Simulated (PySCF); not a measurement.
C5H5F3O (charge +1, doublet)

The calculation's input:

```
{"job": {"kind": "epr", "basis": "pcH-1"}, "charge": 1, "multiplicity": 2}
C      2.834070     0.072752    -0.238903
C      1.813164    -0.714615     0.165094
O      0.498871    -0.446837     0.191119
C     -0.151236     0.634271    -0.132753
F      0.546864     1.692736    -0.499670
C     -1.513793     0.720834    -0.112955
C     -2.430991    -0.393481     0.262301
F     -3.512610    -0.428809    -0.521324
F     -1.846511    -1.600651     0.232110
H      2.727143     1.077729    -0.618511
H      3.838330    -0.318564    -0.191361
H      1.974561    -1.725423     0.527591
H     -1.986386     1.654795    -0.394034
H     -2.792154    -0.225210     1.309129
```

Command:

```sh
OMP_NUM_THREADS=1 python probes_run.py task.json out
```

Geometry: GFN2-xTB.

All numbers below come from UKS B3LYP, pcH-1 on C F H O, non-relativistic, mean-field spin-orbit, GIAO in PySCF.

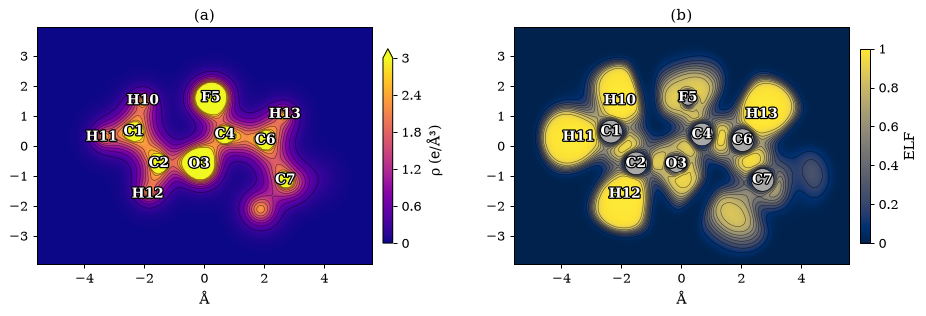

Figure 1. (a) electron density; (b) ELF on the plane of atoms C2, C1 and H10. Grey discs cover the atomic cores in the ELF map.

Q: What does the map show?

A: The section cuts through C, O, F and H sites.
C–O (1.30 Å): the density is about 2.6 e/Å³ at the midpoint; the ELF peaks at about 0.90 between the atoms: a polar covalent bond.
C–F (1.32 Å): the density is about 2.5 e/Å³ at the midpoint; the ELF peaks at about 0.85 between the atoms: a shared but strongly polarised pair.
C–C (1.35 Å): the density is about 2.3 e/Å³ at the midpoint; the ELF peaks at about 0.95 between the atoms, as expected for a covalent bond.
C–H (1.08 Å): ρ at the midpoint is about 2.1 e/Å³; the ELF climbs to about 1 towards the hydrogen, as it does in any bond to H (a covalent bond by its length).
C–C (1.49 Å): ρ is about 1.8 e/Å³ halfway; the ELF peaks at about 0.95 between the atoms; a covalent bond.
The ELF also peaks beside F9 and F5, away from the bonds: non-bonding electrons, paired or unpaired.

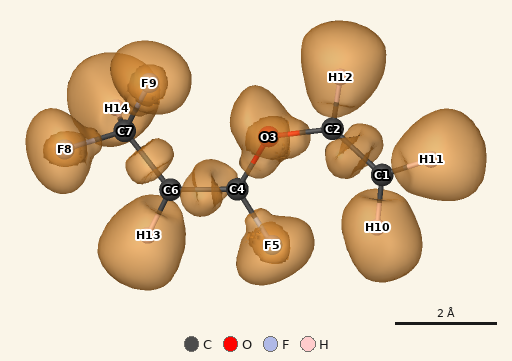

Figure 2. Isosurface of the electron localisation function at 0.75 (orange), seen at an oblique angle. Only the valence region is drawn (cores and ρ < 0.01 e/Å³ removed).

Q: What do the ELF domains correspond to?

A: The surface consists of three regions between bonded C–C atoms (shared pairs), five regions around hydrogen nuclei, three regions on F in which the atom's valence shell and bonds are merged and one region on O in which the atom's valence shell and bonds are merged.

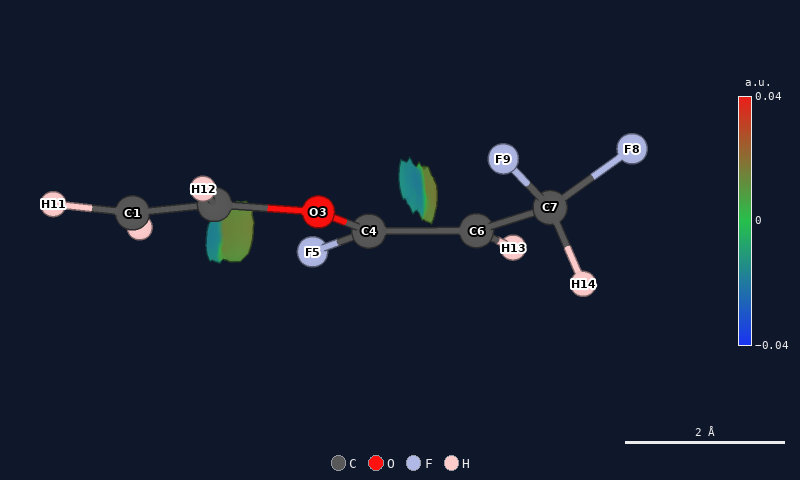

Figure 3. Non-covalent interaction (NCI) plot: the surface where the reduced density gradient is 0.5, for densities under 0.05 a.u., coloured by sign(λ₂)ρ; seen from one side.

Q: What holds or crowds the atoms apart from the covalent bonds?

A: Between O3 and C4 on one side and F9 on the other: a weak contact, attractive (blue-green) on one side and crowded (olive to red) on the other; between H10 and C1 on one side and F5 and C4 on the other: a weak contact, attractive (blue-green) on one side and crowded (olive to red) on the other.

Timing: the PySCF run behind this (14 atoms in its input) took 62 s of wall time on one thread of Arm Neoverse V2, with a peak memory of 1 GiB. The host was shared with other jobs.
